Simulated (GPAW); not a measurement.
## B K-edge XANES of Fe2B (I4/mcm)

Aim: the near-edge shape at the B K edge of Fe2B (I4/mcm), and what the core hole does to it.

Method: X-ray absorption from dipole matrix elements to empty bands, plane-wave PAW LDA, in GPAW 26.7.0.

The database entry behind the starting cell differs from later determinations by our own check (0.1 to 0.3 % short, probably kX units), so it need not match the best structure at ambient conditions.

**1. Set-up**

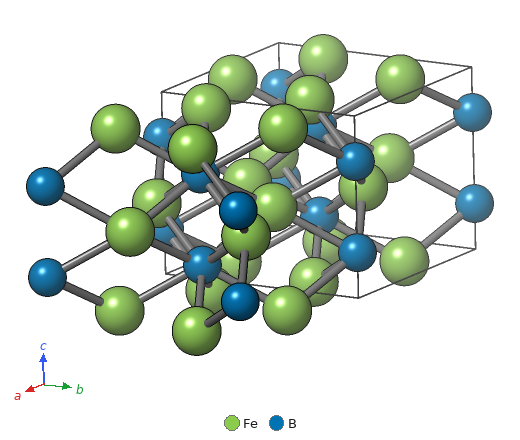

The cell as given, slightly off an axis (iron green, boron blue). 2×1×1 cells are drawn. This picture shows the conventional cell, with its axes. Some periodic images of atoms are drawn too.

Structure file:

```cif
data_structure
_symmetry_space_group_name_H-M 'I4/mcm'
_symmetry_Int_Tables_number 140
_cell_length_a 5.0990
_cell_length_b 5.0990
_cell_length_c 4.2400
_cell_angle_alpha 90.000
_cell_angle_beta 90.000
_cell_angle_gamma 90.000
_cell_volume 110.24
loop_
_atom_site_label
_atom_site_type_symbol
_atom_site_symmetry_multiplicity
_atom_site_Wyckoff_symbol
_atom_site_fract_x
_atom_site_fract_y
_atom_site_fract_z
_atom_site_occupancy
Fe1 Fe 8 h 0.33300 0.16700 0.50000 1
B1 B 4 a 0.00000 0.00000 0.25000 1
```

**2. The field without a hole**

A plain self-consistent run shows whether there is a gap and which moments survive; both decide the set-up of the core-hole run.

Contents of scf.py:

```python
import numpy as np
from ase import Atoms
from ase.parallel import parprint, paropen
from gpaw import GPAW, PW, FermiDirac, Mixer, MixerDif, setup_paths
from gpaw.test import gen
setup_paths.insert(0, '.')
gen('B', name='nch1s', xcname='LDA', corehole=(1, 0, 0), write_xml=True)
from gpaw.mpi import world
world.barrier()

atoms = Atoms('Fe4B2',
    cell=[[-2.5495, 2.5495, 2.12],
     [2.5495, -2.5495, 2.12],
     [2.5495, 2.5495, -2.12]],
    scaled_positions=[[0.667, 0.833, 0.5],
     [0.833, 0.333, 0.166],
     [0.333, 0.167, 0.5],
     [0.167, 0.667, 0.834],
     [0.25, 0.25, 0],
     [0.75, 0.75, 0]],
    magmoms=[4.0, 4.0, 4.0, 4.0, 0.0, 0.0],
    pbc=True)
atoms.calc = calc = GPAW(legacy_gpaw=True, mode=PW(430, force_complex_dtype=True), xc='LDA', setups={4: 'nch1s'},
    kpts={'size': (8, 8, 8), 'gamma': True}, occupations=FermiDirac(0.05),
    charge=0, mixer=MixerDif(0.05, 8, 50), maxiter=150,
    convergence={'density': 0.0001, 'eigenstates': 1e-6}, txt='scf.txt')
energy = atoms.get_potential_energy() + calc.get_reference_energy()
ef = calc.get_fermi_level()
out = dict(energy=energy, fermi=ef, forces=atoms.get_forces().tolist(), magmoms=atoms.get_magnetic_moments().tolist())
parprint(f'all-electron energy {energy:.4f} eV, Fermi level {ef:.4f} eV')
ev = np.array([[calc.get_eigenvalues(k, s) for k in range(len(calc.get_ibz_k_points()))] for s in range(calc.get_number_of_spins())])
out['homo'], out['lumo'], out['counts'] = ev[ev < ef].max(), ev[ev > ef].min(), sorted(set((ev < ef).sum((0, 2)).tolist()))
out['filled'] = (ev[:, 0] < ef).sum(1).tolist()
import json
with paropen('out.json', 'w') as f:
    json.dump(out, f)
```

Started as:

```
$ OMP_NUM_THREADS=1 mpirun -n 4 gpaw python scf.py
```

Numbers of over 12 decimals in the logs are rounded to 6 here.

What it wrote:

```text
Input parameters:
  convergence: {density: 0.0001,
                eigenstates: 1e-06}
  kpts: {gamma: True,
         size: (8, 8, 8)}
  maxiter: 150
  mixer: {backend: pulay,
          beta: 0.05,
          method: difference,
          nmaxold: 8,
          weight: 50}
  mode: {ecut: 430.0,
         force_complex_dtype: True,
         name: pw}
  occupations: {fixmagmom: False,
                name: fermi-dirac,
                width: 0.05}
  setups: {4: nch1s}

Initialize ...

[... PAW data sets ...]

Reference energy: -139556.986053  # eV

Spin-polarized calculation.
Initial magnetic moment: 16.000000

[... convergence settings ...]
Symmetries present (total): 4
  [... symmetry matrices ...]

512 k-points: 8 x 8 x 8 Monkhorst-Pack grid + [1/16,1/16,1/16]
78 k-points in the irreducible part of the Brillouin zone
       k-points in crystal coordinates                weights
   0:     0.00000000    0.00000000    0.00000000          1/512
   1:     0.12500000   -0.12500000    0.00000000          4/512
   2:     0.12500000   -0.12500000    0.12500000          4/512
   3:     0.12500000    0.00000000    0.00000000          8/512
   4:     0.12500000    0.12500000   -0.12500000          2/512
   5:     0.25000000   -0.25000000   -0.12500000          4/512
   6:     0.25000000   -0.25000000    0.00000000          4/512
   7:     0.25000000   -0.25000000    0.12500000          4/512
   8:     0.25000000   -0.25000000    0.25000000          4/512
   9:     0.25000000   -0.12500000   -0.12500000          8/512
          ...
  77:     0.50000000    0.50000000    0.50000000          1/512

Wave functions: Plane wave expansion
  Cutoff energy: 430.000 eV
  Number of coefficients (min, max): 1096, 1143
  Pulay-stress correction: 0.000000 eV/Ang^3 (de/decut=0.000000)
  Using FFTW library
  Wavefunction extrapolation:
    Improved wavefunction reuse through dual PAW basis

Occupation numbers: Fermi-Dirac:
  width: 0.0500  # eV

Eigensolver
   Davidson(niter=2)

Densities:
  Coarse grid: 21*21*21 grid
  Fine grid: 42*42*42 grid
  Total Charge: 0.000000

Density mixing:
  Method: difference
  Backend: pulay
  Linear mixing parameter: 0.05
  old densities: 8
  Width of damping distribution: 1.1
  Damping of long wavelength oscillations: 50

[... Hamiltonian set-up ...]
Number of atoms: 6
Number of atomic orbitals: 44
Number of bands in calculation: 37
Number of valence electrons: 38
Bands to converge: occupied

... initialized

Initializing position-dependent things.

Density initialized from atomic densities
Creating initial wave functions:
  37 bands from LCAO basis set

         B
        Fe    Fe

         B
            Fe    Fe

Atomic positions and initial magnetic moments

Positions:
   0 Fe     1.697967    0.851533    2.120000    ( 0.0000,  0.0000,  4.0000)
   1 Fe    -0.851533    1.697967    2.120000    ( 0.0000,  0.0000,  4.0000)
   2 Fe     0.851533    1.697967    0.000000    ( 0.0000,  0.0000,  4.0000)
   3 Fe     3.401033    0.851533    0.000000    ( 0.0000,  0.0000,  4.0000)
   4 B      0.000000    0.000000    1.060000    ( 0.0000,  0.0000,  0.0000)
   5 B      0.000000    0.000000    3.180000    ( 0.0000,  0.0000,  0.0000)

Unit cell:
           periodic     x           y           z      points  spacing
  1. axis:    yes   -2.549500    2.549500    2.120000    21     0.1552
  2. axis:    yes    2.549500   -2.549500    2.120000    21     0.1552
  3. axis:    yes    2.549500    2.549500   -2.120000    21     0.1717

  Lengths:   4.182619   4.182619   4.182619
  Angles:  104.886585 104.886585 119.090267

Effective grid spacing dv^(1/3) = 0.1812

iter:   1   -55.614650                   +16.0281
iter:   2   -57.012368   -0.52  -1.32    +11.7031
iter:   3   -57.075014   -1.59  -1.38    +8.3776
iter:   4   -57.149354   -2.16  -1.67    +7.5188
iter:   5   -57.267302   -2.19  -1.65    +7.3578
iter:   6   -57.318470   -1.77  -1.70    +7.0489
iter:   7   -57.319009   -2.74  -2.13    +7.1600
iter:   8   -57.310520c  -3.34  -2.10    +7.1700
iter:   9   -57.330424   -2.83  -2.12    +7.1087
iter:  10   -57.348437   -2.82  -1.99    +7.0463
iter:  11   -57.323556   -2.60  -1.92    +7.0319
iter:  12   -57.288562   -2.71  -2.05    +7.0393
iter:  13   -57.290389   -3.82  -2.55    +7.0367
iter:  14   -57.295699c  -4.11  -2.48    +7.0027
iter:  15   -57.287698c  -2.68  -2.35    +6.9835
iter:  16   -57.288078c  -3.14  -3.28    +7.0073
iter:  17   -57.288650c  -3.34  -3.20    +6.9298
iter:  18   -57.288907c  -3.45  -3.17    +6.8936
iter:  19   -57.288890c  -3.69  -3.08    +6.8554
[...]
iter:  34   -57.288340c  -4.51  -3.68    +6.8672
iter:  35   -57.288167c  -4.59  -3.48    +6.8610
iter:  36   -57.288177c  -5.86  -3.91    +6.8624
iter:  37   -57.288177c  -6.53c -4.03c   +6.8623

Converged after 37 iterations.

Dipole moment: (0.000000, -0.000000, -0.000000) |e|*Ang

Total magnetic moment: (0.000000, 0.000000, 6.862273)
Local magnetic moments:
   0 Fe ( 0.000000,  0.000000,  1.769734)
   1 Fe ( 0.000000,  0.000000,  1.769734)
   2 Fe ( 0.000000,  0.000000,  1.769734)
   3 Fe ( 0.000000,  0.000000,  1.769734)
   4 B  ( 0.000000,  0.000000, -0.040846)
   5 B  ( 0.000000,  0.000000, -0.040846)

Energy contributions relative to reference atoms: (reference = -139556.986053)

Kinetic:        +20.543134
Potential:      -17.229013
External:        +0.000000
XC:             -61.119100
Entropy (-ST):   -0.043401
Local:           +0.538502
SIC:             +0.000000
--------------------------
Free energy:    -57.309877
Extrapolated:   -57.288177

Spin contamination: 0.322064 electrons
Showing only first 2 kpts
                      Up                     Down
 Kpt  Band  Eigenvalues  Occupancy  Eigenvalues  Occupancy
  0    17      9.39930    1.00000     11.15646    0.00063
  0    18      9.94367    1.00000     11.59416    0.00000
  0    19      9.94367    1.00000     11.59416    0.00000
  0    20     10.38237    0.99970     12.18946    0.00000

  1    17      9.55354    1.00000     11.32998    0.00002
  1    18      9.93465    1.00000     11.60374    0.00000
  1    19     10.03019    1.00000     11.72095    0.00000
  1    20     10.39549    0.99961     12.20732    0.00000

Fermi level: 10.78799

No gap
No difference between direct/indirect transitions

Forces in eV/Ang:
  0 Fe    0.03283   -0.03282    0.00000
  1 Fe    0.03282    0.03283    0.00000
  2 Fe   -0.03283    0.03282    0.00000
  3 Fe   -0.03282   -0.03283    0.00000
  4 B     0.00000    0.00000    0.00002
  5 B     0.00000    0.00000   -0.00002
Scalar-relativistic atomic LDA calculation for B (Boron, Z=5)
Core hole in 1s state (1s occupation: 2.0)
300 radial gridpoints.
|------------------------------------------------|
|------------------------------------------------|
[... the atom generator's iteration count ...]

Energy contributions:
-------------------------
Kinetic:      +24.180604
XC:            -3.523894
Potential:    -45.007336
-------------------------
Total:        -24.350626

state      eigenvalue         ekin         rmax
-----------------------------------------------
1s^2.0 :    -6.565858    10.670813        0.212
2s^2.0 :    -0.344821     1.048488        1.518
2p^1.0 :    -0.136481     0.742001        1.561
-----------------------------------------------
(units: Bohr and Hartree)

Generating PAW setup
Kinetic energy of the core from tauc = 21.348427
Cutoffs:
rc(s)=1.200
rc(p)=1.200
rc(d)=1.200
rc(vbar)=1.080
rc(comp)=1.200
rc(nct)=1.200

Kinetic energy of the core states: 21.341627
Charge: 0.0
Core electrons: 2.0
Valence electrons: 3.0
Pseudo-core charge: 0.117059
Shape function alpha=6.944
Pseudo-electron charge 3.110279
state    eigenvalue         norm
--------------------------------
2s(2) :    -0.344821     1.005361
*s    :     0.655179
2p(1) :    -0.136481     0.982498
*p    :     0.863519
*d    :     0.000000
--------------------------------

Diagonalizing with gridspacing h=0.050

state   all-electron     PAW
-------------------------------
2s:      -0.344821    -0.345234
2p:      -0.136481    -0.136840
*d:                    0.041809
*f:                    0.072211
-------------------------------
all-electron energy -139614.2742 eV, Fermi level 10.7880 eV
```

Run time: 90 s. Hardware: 4 MPI ranks of Intel Xeon Platinum 8375C at 2.90GHz (Ice Lake), shared host; peak memory 0.28 GiB; 6 min of CPU time.

The mesh shows no gap, so the system is treated as a metal and the core electron is put at the Fermi level (neutral cell).

Site moments (μB): 1.77, 1.77, 1.77, 1.77, -0.04, -0.04.

**3. Spectrum without a core hole, B atom 5**

Without a hole the spectrum is the empty density of states of the right symmetry on the absorber, weighted by matrix elements. It needs only the small cell and serves as the baseline. The data set with a hole of occupation 0 only carries the core orbital.

The absorber has 2 B at 2.12 Å and 8 Fe at 2.18 Å (10-fold, site symmetry 422).

Contents of xas.py:

```python
import numpy as np
from ase import Atoms
from ase.parallel import parprint, paropen
from gpaw import GPAW, PW, FermiDirac, Mixer, MixerDif, setup_paths
from gpaw.test import gen
setup_paths.insert(0, '.')
gen('B', name='nch1s', xcname='LDA', corehole=(1, 0, 0), write_xml=True)
from gpaw.mpi import world
world.barrier()

atoms = Atoms('Fe4B2',
    cell=[[-2.5495, 2.5495, 2.12],
     [2.5495, -2.5495, 2.12],
     [2.5495, 2.5495, -2.12]],
    scaled_positions=[[0.667, 0.833, 0.5],
     [0.833, 0.333, 0.166],
     [0.333, 0.167, 0.5],
     [0.167, 0.667, 0.834],
     [0.25, 0.25, 0],
     [0.75, 0.75, 0]],
    magmoms=[4.0, 4.0, 4.0, 4.0, 0.0, 0.0],
    pbc=True)
atoms.calc = calc = GPAW(legacy_gpaw=True, mode=PW(430, force_complex_dtype=True), xc='LDA', setups={4: 'nch1s'},
    kpts={'size': (10, 10, 10), 'gamma': True}, occupations=FermiDirac(0.1),
    charge=0, mixer=MixerDif(0.05, 8, 50), maxiter=150,
    convergence={'density': 0.0001, 'eigenstates': 1e-6}, txt='scf.txt')
energy = atoms.get_potential_energy() + calc.get_reference_energy()
ef = calc.get_fermi_level()
out = dict(energy=energy, fermi=ef, forces=atoms.get_forces().tolist(), magmoms=atoms.get_magnetic_moments().tolist())
parprint(f'all-electron energy {energy:.4f} eV, Fermi level {ef:.4f} eV')
ev = np.array([[calc.get_eigenvalues(k, s) for k in range(len(calc.get_ibz_k_points()))] for s in range(calc.get_number_of_spins())])
out['homo'], out['lumo'], out['counts'] = ev[ev < ef].max(), ev[ev > ef].min(), sorted(set((ev < ef).sum((0, 2)).tolist()))
out['filled'] = (ev[:, 0] < ef).sum(1).tolist()

from ase.units import Ha
from gpaw.xas import dipole_matrix_elements
nb = int(calc.get_number_of_electrons() / 2) + 56
top = nb
nscf = calc.fixed_density(kpts={'size': (6, 6, 6), 'gamma': True},
    convergence={'eigenstates': 1.0}, txt='nscf.txt')
nscf.diagonalize_full_hamiltonian(nbands=nb)
cell = atoms.cell.array
ops = [cell.T @ U.T @ np.linalg.inv(cell.T) for U in nscf.wfs.kd.symmetry.op_scc]
E = np.arange(-25, 34, 0.1)
fwhm = np.interp(E, [4, 25], [0.9, 3.5])
Y, X, zero, highest = 0, 0, 1e9, 1e9
for spin in range(nscf.get_number_of_spins()):
    wfs = nscf.wfs
    mine = wfs.bd.get_slice()  # this rank's bands
    A = dipole_matrix_elements(wfs.setups[4])
    eps = np.zeros((wfs.kd.nibzkpts, nb))
    d = np.zeros((3, A.shape[1], wfs.kd.nibzkpts, nb), complex)
    for kpt in wfs.kpt_u:
        if kpt.s == spin and 4 in kpt.P_ani:
            eps[kpt.k, mine] = kpt.eps_n * Ha
            d[:, :, kpt.k, mine] = (kpt.weight * wfs.nspins / 2) ** 0.5 * np.inner(A, kpt.P_ani[4])
    world.sum(eps)
    world.sum(d)
    T = np.einsum('amkn,bmkn->abkn', d, d.conj()).real
    T = sum(np.einsum('ai,ijkn,bj->abkn', R, T, R) for R in ops) / len(ops)
    empty = eps > ef
    zero, highest = min(zero, eps[empty].min()), min(highest, eps[:, top - 1].min())
    lines = [(eps, T, empty)] if spin == 0 else lines + [(eps, T, empty)]
for eps, T, empty in lines:
    f = np.einsum('aakn->akn', T).reshape(3, -1)
    x = eps.ravel() - zero
    w = np.interp(x, E, fwhm) / 2.35482
    g = np.exp(-0.5 * ((E[:, None] - x) / w) ** 2) / (w * (2 * np.pi) ** 0.5)
    Y = Y + (f * empty.ravel()) @ g.T
    X = X + (f * ~empty.ravel()) @ g.T
out.update(E=E.round(2).tolist(), xas=Y.tolist(), xes=X.tolist(), zero=zero, valid=highest - zero, nk=len(eps), nb=nb)
for i in range(0, len(E), 10):
    parprint(f'{E[i]:7.2f}', *(f'{v:10.3e}' for v in Y[:, i]))
import json
with paropen('out.json', 'w') as f:
    json.dump(out, f)
```

Started as:

```
$ OMP_NUM_THREADS=1 mpirun -n 4 gpaw python xas.py
```

What it wrote:

```text
Input parameters:
  convergence: {density: 0.0001,
                eigenstates: 1e-06}
  kpts: {gamma: True,
         size: (10, 10, 10)}
  maxiter: 150
  mixer: {backend: pulay,
          beta: 0.05,
          method: difference,
          nmaxold: 8,
          weight: 50}
  mode: {ecut: 430.0,
         force_complex_dtype: True,
         name: pw}
  occupations: {fixmagmom: False,
                name: fermi-dirac,
[...]
2s:      -0.344821    -0.345234
2p:      -0.136481    -0.136840
*d:                    0.041809
*f:                    0.072211
-------------------------------
all-electron energy -139614.2725 eV, Fermi level 10.7887 eV
 -25.00 3.944e-251 3.944e-251 5.516e-251
 -24.00 2.218e-241 2.218e-241 3.089e-241
 -23.00 7.943e-232 7.943e-232 1.101e-231
 -22.00 1.811e-222 1.811e-222 2.495e-222
[...]
32.00  8.213e-04  8.213e-04  7.404e-04
  33.00  7.357e-04  7.357e-04  6.756e-04
[key lines of the parts left out:]
Converged after 26 iterations.
Dipole moment: (-0.000000, 0.000000, 0.000000) |e|*Ang
Free energy:    -57.375934
Fermi level: 10.78873
```

Wall time 3.1 min (4 MPI ranks); peak memory 0.5 GiB.

The B K spectrum, B atom 5, no core hole (energy from the lowest empty level; intensity scaled to a mean of 1 over the first 20 eV; polarised curves are means over the symmetry-equivalent atoms):

| E (eV) | isotropic | ε ⊥ c | ε ∥ c |
| --- | --- | --- | --- |
| -2.0 | 0.00 | 0.00 | 0.00 |
| -0.5 | 0.04 | 0.03 | 0.04 |
| 1.0 | 0.47 | 0.50 | 0.41 |
| 2.5 | 0.73 | 0.78 | 0.62 |
| 4.0 | 0.79 | 0.83 | 0.70 |
| 5.5 | 1.48 | 1.56 | 1.31 |
| 7.0 | 1.20 | 1.14 | 1.30 |
| 8.5 | 1.13 | 0.65 | 2.10 |
| 10.0 | 1.64 | 1.04 | 2.83 |
| 11.5 | 1.95 | 1.74 | 2.38 |
| 13.0 | 0.86 | 1.11 | 0.36 |
| 14.5 | 0.74 | 1.00 | 0.24 |
| 16.0 | 0.60 | 0.74 | 0.31 |
| 17.5 | 0.64 | 0.77 | 0.37 |
| 19.0 | 0.80 | 0.94 | 0.51 |
| 20.5 | 0.83 | 0.94 | 0.61 |
| 22.0 | 0.65 | 0.70 | 0.53 |
| 23.5 | 0.47 | 0.46 | 0.47 |
| 25.0 | 0.52 | 0.48 | 0.60 |
| 26.5 | 0.67 | 0.61 | 0.78 |
| 28.0 | 0.73 | 0.69 | 0.81 |
| 29.5 | 0.73 | 0.72 | 0.74 |
| 31.0 | 0.72 | 0.74 | 0.68 |

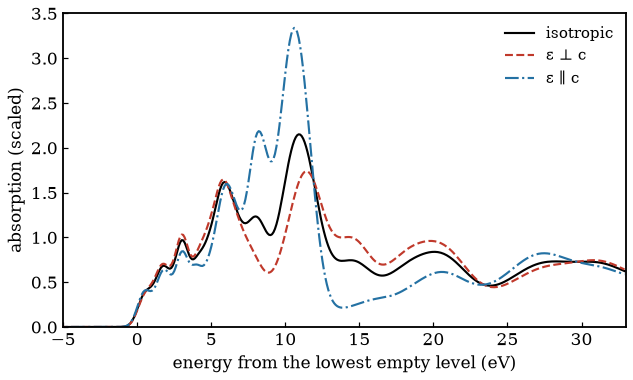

The B K edge, B atom 5, no core hole: main maxima at 5.9, 8.0 and 10.9 eV.

Main maxima below 24 eV (height): 3.0 eV (0.97), 5.9 eV (1.62), 8.0 eV (1.23), 10.9 eV (2.15) and 20.1 eV (0.84). A K edge sees empty p states on the absorber.

The same matrix elements for filled bands give the B K emission of B atom 5 (ground-state approximation; energy from the lowest empty level, largest value 1):

| E (eV) | emission |
| --- | --- |
| -24.0 | 0.00 |
| -22.5 | 0.00 |
| -21.0 | 0.00 |
| -19.5 | 0.00 |
| -18.0 | 0.00 |
| -16.5 | 0.00 |
| -15.0 | 0.00 |
| -13.5 | 0.00 |
| -12.0 | 0.00 |
| -10.5 | 0.03 |
| -9.0 | 0.09 |
| -7.5 | 0.19 |
| -6.0 | 0.46 |
| -4.5 | 0.70 |
| -3.0 | 0.84 |
| -1.5 | 0.20 |
| 0.0 | 0.07 |
| 1.5 | 0.00 |
| 3.0 | 0.00 |

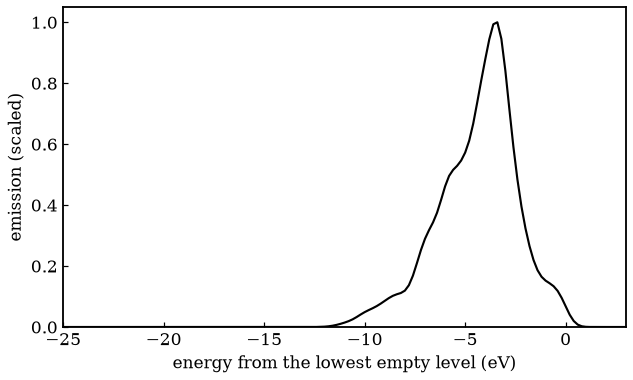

X-ray emission from the filled bands.

Emission maxima: -3.4 eV (1.00).

**4. Supercell without a hole, the energy reference**

The photon energy needs a difference of total energies, so the cell and mesh of the coming hole run are first run without a hole.

Changes to scf.py since step 2:

```diff
@@ -10,16 +10,28 @@
 
-atoms = Atoms('Fe4B2',
-    cell=[[-2.5495, 2.5495, 2.12],
-     [2.5495, -2.5495, 2.12],
-     [2.5495, 2.5495, -2.12]],
-    scaled_positions=[[0.667, 0.833, 0.5],
-     [0.833, 0.333, 0.166],
-     [0.333, 0.167, 0.5],
-     [0.167, 0.667, 0.834],
-     [0.25, 0.25, 0],
-     [0.75, 0.75, 0]],
-    magmoms=[4.0, 4.0, 4.0, 4.0, 0.0, 0.0],
+atoms = Atoms('Fe12B6',
+    cell=[[0, 5.099, 0],
+     [5.099, 0, 0],
+     [-2.5495, -2.5495, -6.36]],
+    scaled_positions=[[0.00033333, 0.16633333, 0.66666667],
+     [0.667, 0.833, 0],
+     [0.33366667, 0.49966667, 0.33333333],
+     [0.16633333, 0.66633333, 0.66666667],
+     [0.833, 0.333, 0],
+     [0.49966667, 0.99966667, 0.33333333],
+     [0.333, 0.167, 0],
+     [0.99966667, 0.83366667, 0.33333333],
+     [0.66633333, 0.50033333, 0.66666667],
+     [0.167, 0.667, 0],
+     [0.83366667, 0.33366667, 0.33333333],
+     [0.50033333, 0.00033333, 0.66666667],
+     [0.91666667, 0.91666667, 0.83333333],
+     [0.58333333, 0.58333333, 0.16666667],
+     [0.25, 0.25, 0.5],
+     [0.75, 0.75, 0.5],
+     [0.41666667, 0.41666667, 0.83333333],
+     [0.08333333, 0.08333333, 0.16666667]],
+    magmoms=[4.0, 4.0, 4.0, 4.0, 4.0, 4.0, 4.0, 4.0, 4.0, 4.0, 4.0, 4.0, 0.0, 0.0, 0.0, 0.0, 0.0, 0.0],
     pbc=True)
-atoms.calc = calc = GPAW(legacy_gpaw=True, mode=PW(430, force_complex_dtype=True), xc='LDA', setups={4: 'nch1s'},
-    kpts={'size': (8, 8, 8), 'gamma': True}, occupations=FermiDirac(0.05),
+atoms.calc = calc = GPAW(legacy_gpaw=True, mode=PW(430, force_complex_dtype=True), xc='LDA', setups={12: 'nch1s'},
+    kpts={'size': (4, 4, 4), 'gamma': True}, occupations=FermiDirac(0.1),
     charge=0, mixer=MixerDif(0.05, 8, 50), maxiter=150,
```

Started as:

```
$ OMP_NUM_THREADS=1 mpirun -n 4 gpaw python scf.py
```

What it wrote:

```text
Input parameters:
  convergence: {density: 0.0001,
                eigenstates: 1e-06}
  kpts: {gamma: True,
         size: (4, 4, 4)}
  maxiter: 150
  mixer: {backend: pulay,
          beta: 0.05,
          method: difference,
          nmaxold: 8,
          weight: 50}
  mode: {ecut: 430.0,
         force_complex_dtype: True,
         name: pw}
  occupations: {fixmagmom: False,
                name: fermi-dirac,
[...]
<dir> UserWarning: Initial realspace grid (25,25,35) inconsistent with symmetries.
  warnings.warn(
<dir> UserWarning: Initial realspace grid (25,25,35) inconsistent with symmetries.
  warnings.warn(
<dir> UserWarning: Using symmetrized grid: (35,35,35).

  warnings.warn('Using symmetrized grid: ({},{},{}).\n'.format(*N_c))
<dir> UserWarning: Using symmetrized grid: (35,35,35).

  warnings.warn('Using symmetrized grid: ({},{},{}).\n'.format(*N_c))
all-electron energy -418842.8148 eV, Fermi level 10.7827 eV
[key lines of the parts left out:]
Converged after 35 iterations.
Dipole moment: (-0.000000, -0.000000, -0.000000) |e|*Ang
Free energy:   -172.128795
Fermi level: 10.78269
```

The job ended after 3.6 min (4 MPI ranks; peak memory 0.68 GiB; 14 min of CPU time).

Reference energy: -418842.815 eV with the cores included.

(Continued in part 2 of 3.)

[Banner, clock and machine lines of the logs are left out without a mark of their own.]

[Logs are printed without paths, hosts, clocks, repeated set-up lines and the standing remarks that a program may print on its own settings, such as how far it seeks lower states.]

[Hosts, paths, dates, database ids (printed as entryN), source tags and the programs' standing remarks are cut or masked in the printed files.]

[Lists of maxima count a maximum above −3 eV only where it reaches 4 % of the highest in the window and stands out from its surroundings by 2 % of it (1.5 % where it reaches 55 %); shoulders and weaker maxima are passed over, and of the rest the first, up to two pre-edge ones and the few strongest are named.]
